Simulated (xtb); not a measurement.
**Frequency calculation, with input and output: C$_{2}$H$_{7}$BSi (part 1 of 2)**

C$_{2}$H$_{7}$BSi, SMILES [SiH3]C1BC1, computed with GFN2-xTB (xtb 6.7.1 later snapshot).

The geometry was optimised with GFN2-xTB.

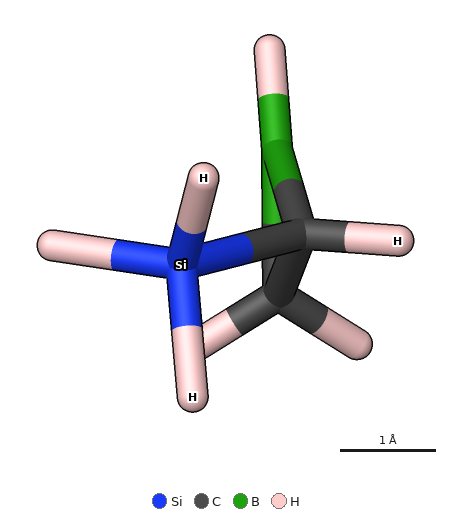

**Figure 1.** The structure (stick view, seen at an oblique angle). Bond lengths as drawn: B–C 1.53 Å, B–H 1.15 Å, C–C 1.54 Å, C–H 1.08 to 1.09 Å, C–Si 1.88 Å and H–Si 1.47 Å.

## Results in brief

```tsv
quantity	value
outcome	converged
electrons treated	22
total energy	−10.747545 hartree
dispersion energy	−0.005864 hartree
basis functions	29
HOMO	−9.97 eV
LUMO	−6.54 eV
zero-point energy	0.077250 hartree
dipole moment	0.34 D
wavenumbers, lowest and highest	87 and 3042 cm⁻¹
hardware	1 thread of Arm Neoverse N1, 16 GiB of memory available, shared host
peak memory	0.073 GiB
```

## Remarks

Settings noted for this run: method = gfn2-xtb; task = frequencies; x = {"hess_scc_accuracy": 100}; geo = {"prev": "A"}. These settings are looser than, or depart from, a standard set-up, so the numbers are not reference values for this system.

## The input (geom.xyz)
```
11

Si    -0.91927     1.08760    -0.69599
C     -0.35399    -0.40152     0.30834
B      0.76020    -0.35705     1.35345
C      1.03216    -0.98987    -0.01515
H     -1.25051     0.66072    -2.06154
H     -2.10143     1.68423    -0.06732
H      0.15903     2.07999    -0.76455
H     -1.15092    -1.12756     0.43703
H      1.11179    -0.09286     2.42052
H      1.10237    -2.06407    -0.13956
H      1.61057    -0.47961    -0.77524
```

## File input.inp
```
$hess
   sccacc=100
$end
```

Command:
```bash
xtb geom.xyz --gfn 2 --hess --input input.inp -P 1 | tee geom.out
```

## The program's output
```
* xtb version 6.7.1
   ID    Z sym.   atoms
    1   14 Si     1
    2    6 C      2, 4
    3    5 B      3
    4    1 H      5-11

           -------------------------------------------------
          |                Calculation Setup                |
           -------------------------------------------------

          program call               : xtb geom.xyz --gfn 2 --hess --input input.inp -P 1
          coordinate file            : geom.xyz
          omp threads                :                     1

           -------------------------------------------------
          |                 G F N 2 - x T B                 |
           -------------------------------------------------

      * Hamiltonian:
        H0-scaling (s, p, d)           1.850000    2.230000    2.230000
        zeta-weighting                 0.500000
      * Dispersion:
        s8                             2.700000
        a1                             0.520000
        a2                             5.000000
        s9                             5.000000
      * Repulsion:
        kExp                           1.500000    1.000000
        rExp                           1.000000
      * Coulomb:
        alpha                          2.000000
        third order                    shell-resolved
        anisotropic                    true
        a3                             3.000000
        a5                             4.000000
        cn-shift                       1.200000
        cn-exp                         4.000000
        max-rad                        5.000000

          ...................................................
          :                      SETUP                      :
          :.................................................:
          :  # basis functions                  29          :
          :  # atomic orbitals                  28          :
          :  # shells                           16          :
          :  # electrons                        22          :
          :  max. iterations                   250          :
          :  Hamiltonian                  GFN2-xTB          :
          :  restarted?                      false          :
          :  GBSA solvation                  false          :
          :  PC potential                    false          :
          :  electronic temp.          300.0000000     K    :
          :  accuracy                    1.0000000          :
          :  -> integral cutoff          0.2500000E+02      :
          :  -> integral neglect         0.1000000E-07      :
          :  -> SCF convergence          0.1000000E-05 Eh   :
          :  -> wf. convergence          0.1000000E-03 e    :
          :  Broyden damping             0.4000000          :
          :  net charge                          0          :
          :  unpaired electrons                  0          :
          ...................................................

 iter      E             dE          RMSdq      gap      omega  full diag
   1    -10.6308839 -0.106309E+02  0.796E+00    4.71       0.0  T
   2    -10.8302546 -0.199371E+00  0.599E+00    2.33       1.0  T
   3    -10.8659305 -0.356760E-01  0.306E+00    3.85       1.0  T
   4    -10.8827006 -0.167701E-01  0.164E+00    3.04       1.0  T
   5    -10.8995815 -0.168809E-01  0.510E-01    3.38       1.0  T
   6    -10.8999587 -0.377196E-03  0.278E-01    3.43       1.0  T
   7    -10.8999958 -0.371546E-04  0.141E-01    3.42       1.0  T
   8    -10.9000064 -0.105820E-04  0.694E-02    3.43       1.0  T
   9    -10.9000187 -0.122925E-04  0.161E-02    3.43       1.9  T
  10    -10.9000193 -0.536827E-06  0.719E-03    3.43       4.2  T
  11    -10.9000192  0.199009E-07  0.308E-03    3.43       9.8  T
  12    -10.9000194 -0.133297E-06  0.793E-04    3.43      38.0  T
  13    -10.9000194 -0.772211E-08  0.129E-04    3.43     232.9  T

   *** convergence criteria satisfied after 13 iterations ***

         #    Occupation            Energy/Eh            Energy/eV
      -------------------------------------------------------------
         1        2.0000           -0.7116429             -19.3648
       ...           ...                  ...                  ...
         5        2.0000           -0.4750244             -12.9261
         6        2.0000           -0.4561057             -12.4113
         7        2.0000           -0.4256826             -11.5834
         8        2.0000           -0.4221199             -11.4865
         9        2.0000           -0.4004963             -10.8981
        10        2.0000           -0.3883272             -10.5669
        11        2.0000           -0.3662180              -9.9653 (HOMO)
        12                         -0.2402286              -6.5370 (LUMO)
        13                         -0.1679740              -4.5708
        14                         -0.1646001              -4.4790
        15                         -0.1610234              -4.3817
        16                         -0.0895492              -2.4368
       ...                                ...                  ...
        28                          0.7224627              19.6592
      -------------------------------------------------------------
                  HL-Gap            0.1259894 Eh            3.4283 eV
             Fermi-level           -0.3032233 Eh           -8.2511 eV

 SCC (total)                   0 d,  0 h,  0 min,  0.007 sec
 SCC setup                      ...        0 min,  0.000 sec (  1.540%)
 Dispersion                     ...        0 min,  0.000 sec (  1.045%)
 classical contributions        ...        0 min,  0.000 sec (  0.161%)
 integral evaluation            ...        0 min,  0.001 sec ( 11.858%)
 iterations                     ...        0 min,  0.004 sec ( 57.268%)
 molecular gradient             ...        0 min,  0.002 sec ( 26.687%)
 printout                       ...        0 min,  0.000 sec (  1.239%)

         :::::::::::::::::::::::::::::::::::::::::::::::::::::
         ::                     SUMMARY                     ::
         :::::::::::::::::::::::::::::::::::::::::::::::::::::
         :: total energy             -10.747544599326 Eh    ::
         :: gradient norm              0.000022548902 Eh/a0 ::
         :: HOMO-LUMO gap              3.428345116314 eV    ::
         ::.................................................::
         :: SCC energy               -10.900014290812 Eh    ::
         :: -> isotropic ES            0.033296111609 Eh    ::
         :: -> anisotropic ES          0.005194629741 Eh    ::
         :: -> anisotropic XC          0.005417584009 Eh    ::
         :: -> dispersion             -0.005864314187 Eh    ::
         :: repulsion energy           0.152469691485 Eh    ::
         :: add. restraining           0.000000000000 Eh    ::
         :: total charge              -0.000000000000 e     ::
         :::::::::::::::::::::::::::::::::::::::::::::::::::::

           -------------------------------------------------
          |                Numerical Hessian                |
           -------------------------------------------------
step length          :   0.00500
SCC accuracy         : 100.00000
Hessian scale factor :   1.00000
frozen atoms in %    :   0.00000    0
RMS gradient         :   0.00002
estimated CPU  time      0.00 min

writing file <hessian>, containing the non-mass-weighted Hessian matrix in atomic units (Eₕ/Bohr²).

 projected vibrational frequencies (cm⁻¹)
eigval :       -0.00    -0.00     0.00     0.00     0.00     0.00
eigval :       86.82   183.79   237.59   464.34   527.29   552.08
eigval :      659.94   726.94   751.86   782.99   794.66   803.97
eigval :      891.09   909.05   983.98   999.76  1055.88  1176.75
eigval :     1304.10  1451.00  2227.96  2243.73  2254.54  2772.18
eigval :     2993.02  3031.79  3041.88
           -------------------------------------------------
          |                Property Printout                |
           -------------------------------------------------

    * Orbital Energies and Occupations

         #    Occupation            Energy/Eh            Energy/eV
      -------------------------------------------------------------
         1        2.0000           -0.7116433             -19.3648
         2        2.0000           -0.5835939             -15.8804
         3        2.0000           -0.5301019             -14.4248
         4        2.0000           -0.4919976             -13.3879
         5        2.0000           -0.4750247             -12.9261
         6        2.0000           -0.4561058             -12.4113
         7        2.0000           -0.4256831             -11.5834
         8        2.0000           -0.4221203             -11.4865
         9        2.0000           -0.4004964             -10.8981
        10        2.0000           -0.3883272             -10.5669
        11        2.0000           -0.3662186              -9.9653 (HOMO)
        12                         -0.2402304              -6.5370 (LUMO)
        13                         -0.1679746              -4.5708
        14                         -0.1646005              -4.4790
        15                         -0.1610240              -4.3817
        16                         -0.0895496              -2.4368
        17                         -0.0636939              -1.7332
        18                          0.0266185               0.7243
        19                          0.1530504               4.1647
        20                          0.1786976               4.8626
        21                          0.2288747               6.2280
        22                          0.2765361               7.5249
       ...                                ...                  ...
        28                          0.7224617              19.6592
      -------------------------------------------------------------
                  HL-Gap            0.1259883 Eh            3.4283 eV
             Fermi-level           -0.3032245 Eh           -8.2512 eV
```

The xtb run behind this (11 atoms in its input) took 0.29 s of wall time on one thread of Arm Neoverse N1. The machine was shared with other jobs.
